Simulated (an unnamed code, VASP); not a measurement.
## GaNCl2 (honeycomb GaN sheet capped with Cl on both sides): VASP beside the unnamed code

Wanted: the spread between two codes on one cell, functional and k mesh. The structure shown is the end of the unnamed-code relaxation below.

Calculated with the unnamed code; plane waves, with VASP 6.6.1 beside it; single point at PBE.

### 1. The starting structure

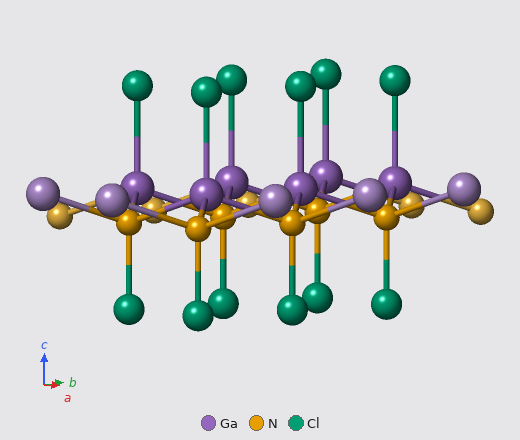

The starting structure, seen from the side, with the c axis up (gallium purple, nitrogen orange, chlorine teal). 2×3×1 cells are drawn. Some periodic images of atoms are drawn too.

The cell holds 4 atoms: 1 Ga, 1 N and 2 Cl. Its edges and angles: a = 3.403 Å, b = 3.403 Å, c = 17.570 Å, α = 90.0°, β = 90.0°, γ = 120.0°. As first built, before any earlier steps moved the atoms: own sheet built from covalent radii; start for a relaxation. Vacuum lies along c.

### 2. The unnamed code: relaxation, PBE

The unnamed code runs on its default PAW (the set named soft_2) files.

This run makes the geometry at which the two programs are then compared.

The input, input.yaml:

```yaml
crystal:
  lattice:
    - [3.4031311541, -2.945e-07, 0.0]
    - [-1.701565322, 2.9471981791, 0.0]
    - [0.0, 0.0, 17.57]
  atoms:
    - { symbol: Ga, position: [0.3333333333, 0.6666666667, 0.513276102] }
    - { symbol: "N", position: [0.6666666667, 0.3333333333, 0.4774612161] }
    - { symbol: Cl, position: [0.3333333333, 0.6666666667, 0.6343857399] }
    - { symbol: Cl, position: [0.6666666667, 0.3333333333, 0.374876932] }
kpoints:
  mp_grid: { grid: [8, 8, 1] }
scf:
  occupations: { method: fermi_dirac, width: 0.05 }
  max_iter: 100
hamiltonian:
  xc: pbe
relax:
  adjacent_minimum: "off"
  f_tol: 0.01
  max_steps: 60
  cell: { fix: [c, alpha, beta] }
```

On the command line:

```console
> dft run input.yaml --threads 4 --pin off --max-ram 10240MiB --backend cpu --events-out ev --progress --plain --runs-dir out
```

Numbers of over 12 decimals in the logs are rounded to 6 here.

What it wrote:

```text
Engine: dft, aarch64-unknown-linux-gnu
Pseudopotentials: kind: paw
Pseudopotential: Ga, paw, valence charge 13, recommended cutoff 420 eV (normal), Ga.paw
Pseudopotential: N, paw, valence charge 5, recommended cutoff 420 eV (normal), N.paw
Pseudopotential: Cl, paw, valence charge 7, recommended cutoff 420 eV (normal), Cl.paw
Functional definition: PBE
  parameter kappa = 0.804
  parameter beta = 0.066725
  exchange = pbe_x(kappa = kappa, mu = beta*pi^2/3)
  correlation = pbe_c(beta = beta)
Crystal: 4 atoms, lattice volume = 176.222 Å³
Basis set: ecut = 420 eV, 3419 PW (Γ), exchange–correlation on 48×48×240 points (8 copies of the dense FFT grid, shifted against one another)
Bands: 20, of which v1, the nominal top of the filled ones, is band 16 counted from 1 (15 counted from 0)
Symmetry: 6 space group operations
Space group: P3m1 (ITA 156), of the structure as read, at distance tolerance 5.6e-5 Å
k-points: 10 of 64 (time reversal used)
Non-local potential: Ga, projectors of the file, l = 0: 2, l = 1: 2, l = 2: 3, l = 3: 1
Non-local potential: N, projectors of the file, l = 0: 2, l = 1: 2, l = 2: 1
Non-local potential: Cl, projectors of the file, l = 0: 2, l = 1: 2, l = 2: 2
PAW form: soft (Blöchl's): semilocal exchange-correlation on the pseudo side does not see the compensation charge
PAW one-centre angular grid: Ga, 590 points (default); XC on 64 Gauss nodes
PAW one-centre angular grid: N, 110 points (default); XC on 64 Gauss nodes
PAW one-centre angular grid: Cl, 110 points (default); XC on 64 Gauss nodes
Initial density: superposition of atomic densities (neutral atoms: chi_scale 0, normalization atom), corrected by the library's trained network
Initial wavefunctions: pseudopotential atomic-orbital guess
Functional: x = pbe(κ = 0.804, μ = 0.219515), c = pbe(β = 0.066725)
SCF iter   1: F=—  HF=-6326.857897 eV  |F-HF|=—  |Δ(HF+E_count)|=         —  Δρ=2.99e-3  dr2=7.96e-2  ethr=1.77e-3  ⟨swp⟩=7.4  Hψ=1184  notcnv=0
preconditioner: auto → none  [insulator: Δε(μ)=0.940 eV  Ē_g=13.722 eV  σ=0.050 eV  W_gap=1.00  n_scr=10 (ndim 8)  ℏωp=15.8 eV  f_vac=0.567  D(μ)=0.00/eV (n_scr^D=0)  ε∞_Penn≈2.3]
SCF iter   2: F=—  HF=-6326.864794 eV  |F-HF|=—  |Δ(HF+E_count)|=   6.90e-3  Δρ=4.40e-3  dr2=1.20e-1  ethr=2.49e-4  ⟨swp⟩=3.1  Hψ=407  notcnv=0
SCF iter   3: F=—  HF=-6326.841452 eV  |F-HF|=—  |Δ(HF+E_count)|=   2.33e-2  Δρ=9.13e-4  dr2=2.35e-3  ethr=2.49e-4  ⟨swp⟩=3.2  Hψ=341  notcnv=0
SCF iter   4: F=—  HF=-6326.841912 eV  |F-HF|=—  |Δ(HF+E_count)|=   4.60e-4  Δρ=2.62e-4  dr2=1.12e-4  ethr=7.36e-6  ⟨swp⟩=2.4  Hψ=381  notcnv=0
SCF iter   5: F=—  HF=-6326.842042 eV  |F-HF|=—  |Δ(HF+E_count)|=   1.30e-4  Δρ=1.48e-4  dr2=5.74e-5  ethr=3.51e-7  ⟨swp⟩=2.2  Hψ=387  notcnv=0
SCF iter   6: F=—  HF=-6326.842029 eV  |F-HF|=—  |Δ(HF+E_count)|=   1.34e-5  Δρ=6.72e-5  dr2=1.43e-5  ethr=1.79e-7  ⟨swp⟩=2.0  Hψ=271  notcnv=0
SCF iter   7: F=—  HF=-6326.842037 eV  |F-HF|=—  |Δ(HF+E_count)|=   7.95e-6  Δρ=2.68e-5  dr2=1.12e-6  ethr=4.46e-8  ⟨swp⟩=2.0  Hψ=246  notcnv=0
SCF iter   8: F=-6326.842039 eV  HF=-6326.842039 eV  |F-HF|=1.42e-7  |Δ(HF+E_count)|=   2.15e-6  Δρ=6.81e-6  dr2=4.27e-8  ethr=3.13e-10  ⟨swp⟩=3.8  Hψ=984  notcnv=0
SCF 1 converged in 8 iterations: F = -6326.842039 eV  dr2 = 4.27e-8
  greatest PAW one-centre occupation: 0.996 electrons in one spin orbital (limit 2), on the Ga atom at site 0 (counted from 0), in its partial waves of l = 2
relax step   1: F+E_penalty+E_count = -6326.84203923 eV  Δ(F+E_penalty+E_count) = +0.000e0 eV  max|allowed force component| = 6.845e-3 eV/Å  Δτ_max = 0.0000 Å  P = +0.021 GPa  Ω = 176.222 Å³  fix = [c, alpha, beta]  reactions: c -0.007 GPa  (8 SCF iters, dr2 threshold 1.00e-7 eV, accepted)
Initial density: handed on by an earlier stage of this run
Initial wavefunctions: pseudopotential atomic-orbital guess (no wavefunctions were taken with the density)
iter 1 solved again at ethr=3.22e-7 eV; its pass at ethr=3.10e-3 eV (dr2=1.03e-4 eV) is discarded
SCF iter   1: F=—  HF=-6326.842064 eV  |F-HF|=—  |Δ(HF+E_count)|=         —  Δρ=6.96e-6  dr2=4.67e-8  ethr=3.22e-7  ⟨swp⟩=3.6  Hψ=1710  notcnv=0
eigensolver tolerance schedule: the retry pair's looser diagonalisation over-reported the residual by 2209.10 of it (diagonalisation noise at 0.30 of the residual, at the tolerance the schedule requests for it); recorded, not acted on — ethr = c·dr2/N_el stays at c = 1.0e-1
preconditioner: auto → none  [insulator: Δε(μ)=0.897 eV  Ē_g=13.681 eV  σ=0.050 eV  W_gap=1.00  n_scr=10 (ndim 8)  ℏωp=15.8 eV  f_vac=0.567  D(μ)=0.00/eV (n_scr^D=0)  ε∞_Penn≈2.3]
SCF iter   2: F=—  HF=-6326.842039 eV  |F-HF|=—  |Δ(HF+E_count)|=   2.48e-5  Δρ=3.80e-6  dr2=2.77e-8  ethr=1.46e-10  ⟨swp⟩=3.0  Hψ=506  notcnv=0
SCF iter   3: F=—  HF=-6326.842039 eV  |F-HF|=—  |Δ(HF+E_count)|=   3.61e-8  Δρ=2.90e-6  dr2=3.17e-8  ethr=8.67e-11  ⟨swp⟩=2.0  Hψ=281  notcnv=0
SCF iter   4: F=—  HF=-6326.842039 eV  |F-HF|=—  |Δ(HF+E_count)|=   1.04e-8  Δρ=5.34e-7  dr2=4.13e-10  ethr=8.67e-11  ⟨swp⟩=2.0  Hψ=248  notcnv=0
SCF iter   5: F=—  HF=-6326.842039 eV  |F-HF|=—  |Δ(HF+E_count)|=   1.17e-9  Δρ=1.80e-7  dr2=1.35e-10  ethr=1.29e-12  ⟨swp⟩=2.2  Hψ=358  notcnv=0
SCF iter   6: F=-6326.842039 eV  HF=-6326.842039 eV  |F-HF|=2.73e-12  |Δ(HF+E_count)|=  2.73e-12  Δρ=7.48e-8  dr2=1.88e-11  ethr=1.00e-12  ⟨swp⟩=4.0  Hψ=833  notcnv=0
SCF 2 converged in 6 iterations: F = -6326.842039 eV  dr2 = 1.88e-11
relax step   2: F+E_penalty+E_count = -6326.84203924 eV  Δ(F+E_penalty+E_count) = -1.502e-8 eV  max|allowed force component| = 6.820e-3 eV/Å  Δτ_max = 0.0000 Å  P = +0.021 GPa  Ω = 176.222 Å³  fix = [c, alpha, beta]  reactions: c -0.007 GPa  stress off target by 3.52e-2 GPa on what of the cell is left free  SCF on the basis re-selected at this cell (its energy is not comparable with the rows above)  (6 SCF iters)
basis re-selected at this cell: Δ(F+E_penalty+E_count) = -1.502e-8 eV, ΔP = -0.000 GPa vs the last step (what re-selecting the basis moved, of the pressure what is left beyond the Pulay correction that the steps carried, after the strain that the cell walked since its last selection, with what the two solves' SCF thresholds leave and, on support functions, any second-order correction that the steps lacked; it is no m [...]
SCF converged after 6 iterations
Free energy (F): -6326.842039 eV
Harris-Foulkes:  -6326.842039 eV  (|F-HF|=2.73e-12)
Internal energy: -6326.842032 eV  (E = F + TS)
E sigma→0 (E₀):  -6326.842035 eV
Entropy (-TS):   -0.000008 eV (-0.002 meV/atom)
Fermi energy:    -1.120422 eV
--- Per-component energies (eV) ---
  E_band       = -336.024409
  E_kinetic    = 564.013146
  E_local      = -15568.207025  (includes V_loc(G=0)·N_el)
  E_nonlocal   = 531.926155
  E_hartree    = 7471.066548
  E_xc         = -340.258122
  E_vxc        = -374.387413  (∫ρ·V_xc dr)
  E_paw        = -3438.741642  (= ΣΔE_a)
  E_vpaw       = -431.502340  (= ΣTr[D̂ρ^β])
  E_aug_tail   = 0.000144  (compensation charges beyond the density's cutoff)
  E_ewald      = 4453.358764
  E_smearing   = -0.000008  (= −TS)
  E_closure    = -0.000000  (closes the sum)
  Σ components = -6326.842039   (vs F -6326.842039, Δ=0.00e0)
--- Forces (eV/Å), atoms counted from 1 ---
  atom   1  Ga     0.00000000    -0.00000000     0.00682057
  atom   2  N     -0.00000000     0.00000000    -0.00039817
  atom   3  Cl     0.00000000    -0.00000000    -0.00261143
  atom   4  Cl     0.00000000    -0.00000000    -0.00380947
  max |Σ_I F_I| component: 1.50e-6 eV/Å
--- Stress (GPa, compression-positive) ---
        0.035203      -0.000000       0.000000
       -0.000000       0.035203       0.000000
        0.000000       0.000000      -0.006947
  P = ⅓ Tr σ = 0.0212 GPa (0.212 kbar)
--- Relaxed structure (1 steps of the walk, 1 accepted, 1 SCFs on fresh bases) ---
  F+E_penalty+E_count = -6326.84203924 eV   max|allowed force component| = 6.820e-3 eV/Å   (the final SCF, on the basis selected at the relaxed cell)
  cell:  # Å, volume = 176.2219 Å³
    - [3.403131, -2.9450318616687524e-7, 0.0]
    - [-1.701565, 2.947198, 0.0]
    - [0.0, 0.0, 17.57]
  atoms:
    - { symbol: Ga, position: [0.333333, 0.666667, 0.513276102] }
    - { symbol: N, position: [0.666667, 0.333333, 0.4774612161] }
    - { symbol: Cl, position: [0.333333, 0.666667, 0.6343857399] }
    - { symbol: Cl, position: [0.666667, 0.333333, 0.374876932] }
```

Wall time 1.6 s (4 threads of Arm Neoverse V2, shared host); peak memory 0.4 GiB.

### 3. VASP: single point, PBE

The same cell, functional, mesh and smearing now go to VASP, with its own data sets and cutoff.

Lines of VASP's logs that name or quote its potential files are left out.

The input, INCAR:

```
SYSTEM = GaNCl2
PREC = Accurate
ENCUT = 600
EDIFF = 1E-06
NELM = 120
ISMEAR = -1
SIGMA = 0.05
LREAL = .FALSE.
ALGO = Normal
GGA = PE
NBANDS = 22
LORBIT = 11
LWAVE = .FALSE.
LCHARG = .FALSE.
ISIF = 2
LASPH = .TRUE.
GGA_COMPAT = .FALSE.
EFERMI = MIDGAP
```

The input, POSCAR:

```
GaNCl2
1.0
    3.4031311541     -0.0000002945      0.0000000000
   -1.7015653220      2.9471981791      0.0000000000
    0.0000000000      0.0000000000     17.5700000000
Ga N Cl
1 1 2
Direct
    0.3333333333      0.6666666667      0.5132761020
    0.6666666667      0.3333333333      0.4774612161
    0.3333333333      0.6666666667      0.6343857399
    0.6666666667      0.3333333333      0.3748769320
```

The input, KPOINTS:

```
Automatic mesh
0
Gamma
8 8 1
0 0 0
```

The projector-augmented-wave data sets are Ga_d, N and Cl (PBE family, release 64).

On the command line:

```console
> mpirun -np 1 vasp_std
```

What it wrote:

```text
[banner, memory and clock lines left out]
running    1 mpi-ranks, on    1 nodes
 distrk:  each k-point on    1 cores,    1 groups
 distr:  one band on    1 cores,    1 groups

 POSCAR found type information on POSCAR GaN Cl
 POSCAR found :  3 types and       4 ions
 LDA part: xc-table for (Slater+PW92), standard interpolation
 POSCAR, INCAR and KPOINTS ok, starting setup
 FFT: planning ... GRIDC
 FFT: planning ... GRID_SOFT
 FFT: planning ... GRID
 WAVECAR not read
 entering main loop
       N       E                     dE             d eps       ncg     rms          rms(c)
DAV:   1     0.317997218376E+03    0.31800E+03   -0.14782E+04   440   0.155E+03
DAV:   2     0.284735667616E+02   -0.28952E+03   -0.27431E+03   610   0.364E+02
DAV:   3    -0.150801772980E+02   -0.43554E+02   -0.42504E+02   542   0.135E+02
DAV:   4    -0.171890041443E+02   -0.21088E+01   -0.20959E+01   592   0.356E+01
DAV:   5    -0.172405914458E+02   -0.51587E-01   -0.51550E-01   550   0.473E+00    0.125E+01
DAV:   6    -0.158990921636E+02    0.13415E+01   -0.30128E+00   624   0.306E+01    0.666E+00
DAV:   7    -0.157906816616E+02    0.10841E+00   -0.71922E-01   536   0.878E+00    0.395E+00
DAV:   8    -0.157976099282E+02   -0.69283E-02   -0.31258E-01   628   0.468E+00    0.963E-01
DAV:   9    -0.157867930932E+02    0.10817E-01   -0.37538E-02   572   0.235E+00    0.597E-01
DAV:  10    -0.157862268133E+02    0.56628E-03   -0.15088E-02   550   0.739E-01    0.233E-01
DAV:  11    -0.157861153141E+02    0.11150E-03   -0.78982E-04   602   0.338E-01    0.109E-01
DAV:  12    -0.157859990218E+02    0.11629E-03   -0.30853E-04   558   0.185E-01    0.368E-02
DAV:  13    -0.157860256023E+02   -0.26581E-04   -0.11172E-04   556   0.799E-02    0.263E-02
DAV:  14    -0.157860590775E+02   -0.33475E-04   -0.16246E-05   530   0.352E-02    0.213E-02
DAV:  15    -0.157861182180E+02   -0.59140E-04   -0.26205E-05   494   0.253E-02    0.105E-02
DAV:  16    -0.157861911735E+02   -0.72955E-04   -0.16392E-05   524   0.258E-02    0.104E-02
DAV:  17    -0.157862712734E+02   -0.80100E-04   -0.55219E-06   480   0.148E-02    0.930E-03
DAV:  18    -0.157863100450E+02   -0.38772E-04   -0.22023E-06   444   0.129E-02    0.479E-03
DAV:  19    -0.157863385169E+02   -0.28472E-04   -0.12627E-06   410   0.707E-03    0.232E-03
DAV:  20    -0.157863532291E+02   -0.14712E-04   -0.54913E-07   380   0.461E-03    0.251E-03
DAV:  21    -0.157863657557E+02   -0.12527E-04   -0.52600E-07   384   0.371E-03    0.127E-03
DAV:  22    -0.157863668127E+02   -0.10570E-05   -0.51560E-08   394   0.163E-03    0.742E-04
DAV:  23    -0.157863676501E+02   -0.83740E-06   -0.29678E-08   358   0.115E-03
   1 F= -.15786368E+02 E0= -.15786364E+02  d E =-.766164E-05
```

OUTCAR, selected parts (step 3):

```text
ion  position               nearest neighbor table
   1  0.333  0.667  0.513-   2 2.06   2 2.06   2 2.06   3 2.13
   2  0.667  0.333  0.477-   4 1.80   1 2.06   1 2.06   1 2.06
   3  0.333  0.667  0.634-   1 2.13
   4  0.667  0.333  0.375-   2 1.80

  LATTYP: Found a hexagonal cell.
 ALAT       =     3.4031311541
 C/A-ratio  =     5.1628924083

 Subroutine GETGRP returns: Found  6 space group operations
 (whereof  6 operations were pure point group operations)

The static configuration has the point symmetry C_3v.

 Found     10 irreducible k-points:

   k-points           NKPTS =     10   k-points in BZ     NKDIM =     10   number of bands    NBANDS=     22

   dimension x,y,z NGX =    28 NGY =   28 NGZ =  140
   dimension x,y,z NGXF=    56 NGYF=   56 NGZF=  280

   ENCUT  =  600.0 eV  44.10 Ry    6.64 a.u.   6.80  6.80 35.09*2*pi/ulx,y,z

   NELECT =      32.0000    total number of electrons

 k-points in reciprocal lattice and weights: Automatic mesh
   0.00000000  0.00000000  0.00000000       0.016
   0.12500000  0.00000000  0.00000000       0.094
   0.25000000  0.00000000  0.00000000       0.094
   0.37500000  0.00000000  0.00000000       0.094
   0.50000000  0.00000000  0.00000000       0.047
   0.12500000  0.12500000  0.00000000       0.094
   0.25000000  0.12500000  0.00000000       0.188
   0.37500000  0.12500000  0.00000000       0.188
   0.25000000  0.25000000  0.00000000       0.094
   0.37500000  0.25000000  0.00000000       0.094

 average (electrostatic) potential at core
       1 -72.5893       2 -72.1356       3 -96.6602       4 -98.3783

 E-fermi :  -2.0230

 k-point     1 :       0.0000    0.0000    0.0000
  band No.  band energies     occupation
    ...
     12      -5.7349      2.00000
     13      -2.9533      2.00000
     14      -2.9533      2.00000
     15      -2.5026      1.99986
     16      -2.5026      1.99986
     17      -1.6059      0.00048
     18       0.2426      0.00000
     19       2.9982      0.00000
     20       3.2947      0.00000
     21       4.1523      0.00000
    ...

 k-point     2 :       0.1250    0.0000    0.0000
  band No.  band energies     occupation
    ...
     12      -5.8669      2.00000
     13      -3.4328      2.00000
     14      -3.0837      2.00000
     15      -3.0350      2.00000
     16      -2.5745      1.99997
     17      -1.0040      0.00000
     18       0.4961      0.00000
     19       3.2571      0.00000
     20       3.5712      0.00000
     21       4.2822      0.00000
    ...

 k-point     3 :       0.2500    0.0000    0.0000
  band No.  band energies     occupation
    ...
     12      -5.9370      2.00000
     13      -4.3438      2.00000
     14      -3.9899      2.00000
     15      -3.3650      2.00000
     16      -2.7530      2.00000
     17      -0.3333      0.00000
     18       1.0981      0.00000
     19       3.2806      0.00000
     20       4.1609      0.00000
     21       4.4229      0.00000
    ...

  Total        0.0262201      0.0262201     -0.2724875      0.0000000      0.0000000      0.0000000
  in kB        0.2383888      0.2383888     -2.4774070      0.0000000      0.0000000      0.0000000
  external PRESSURE =      -0.6668765 kB  Pullay stress =       0.0000000 kB

  energy-cutoff  :      600.00
  volume of cell :      176.22
      direct lattice vectors                 reciprocal lattice vectors
     3.403131154 -0.000000294  0.000000000     0.293847050  0.169652639  0.000000000
    -1.701565322  2.947198179  0.000000000     0.000000029  0.339305330  0.000000000
     0.000000000  0.000000000 17.570000000     0.000000000  0.000000000  0.056915196

 POSITION                                       TOTAL-FORCE (eV/Angst)
 -----------------------------------------------------------------------------------
      0.00000      1.96480      9.01826         0.000000      0.000000      0.078317
      1.70157      0.98240      8.38899        -0.000000     -0.000000     -0.121621
      0.00000      1.96480     11.14616        -0.000000     -0.000000     -0.041554
      1.70157      0.98240      6.58659        -0.000000      0.000000      0.084858
 -----------------------------------------------------------------------------------
    total drift:                                0.000001     -0.000001      0.000925

  FREE ENERGIE OF THE ION-ELECTRON SYSTEM (eV)
  ---------------------------------------------------
  free  energy   TOTEN  =       -15.7863676501 eV

  energy  without entropy=      -15.7863599885  energy(sigma->0) =      -15.78636382

 total charge
# of ion       s       p       d       tot
------------------------------------------
    1        0.777   0.744  10.110  11.632
    2        1.247   2.352   0.000   3.599
    3        1.609   3.515   0.000   5.124
    4        1.614   3.431   0.000   5.045
--------------------------------------------------
tot          5.247  10.042  10.110  25.400

[... 3 further parts left out ...]
```

[end of part 1 of 2]

[Lines on the potential files, build, host, timing and source positions are cut from VASP's logs without a mark.]

[Logs are printed without paths, hosts, clocks, repeated set-up lines and the standing remarks that a program may print on its own settings, such as how far it seeks lower states.]

[Hosts, paths, dates, database ids (printed as entryN), source tags and the programs' standing remarks are cut or masked in the printed files.]
